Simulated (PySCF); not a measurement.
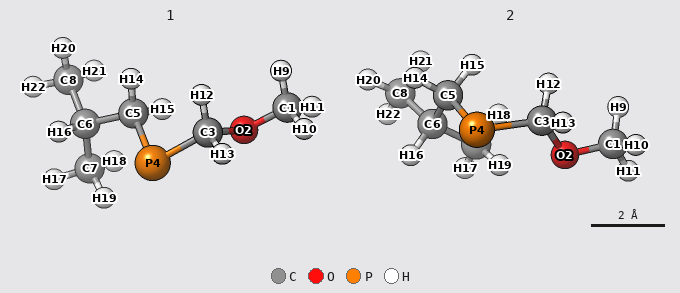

Two geometries of C6H14OP (charge −1), drawn at one scale. One is the start of a relaxation, the other its converged end. The picture is a ball-and-stick view, seen at a tilt.

Computed with PySCF 2.14.0, density-fitted response routines, PBE0-D3(BJ)/def2-SVP geometry optimisation, gas phase. 

### Which geometry has the lower energy?

Structure 2 is the relaxed one. The start comes from GFN2-xTB. Its atoms were then displaced at random by about 0.01 Å. H17 moves most after the best rigid fit: 1.98 Å. Largest moves by element: H 1.98 Å, C 1.45 Å, P 1.33 Å, O 0.87 Å. Some distances before and after: C3–P4 1.798 → 1.846 Å, C1–O2 1.419 → 1.376 Å, C1–H10 1.084 → 1.116 Å, O2–C3 1.424 → 1.452 Å. Among the angles between lasting bonds that change: C3–P4–C5 94.4° → 100.1°, P4–C5–C6 113.5° → 118.4°, H9–C1–H10 110.8° → 106.1°. Among other motions, groups turn about P4–C5 by about 85°. After 23 geometry steps the energy has fallen by 0.324 eV. Cost: 12 min on 1 thread of Arm Neoverse N1 (shared host).

Limits of the set-up: the basis has no diffuse functions, which an anion needs.
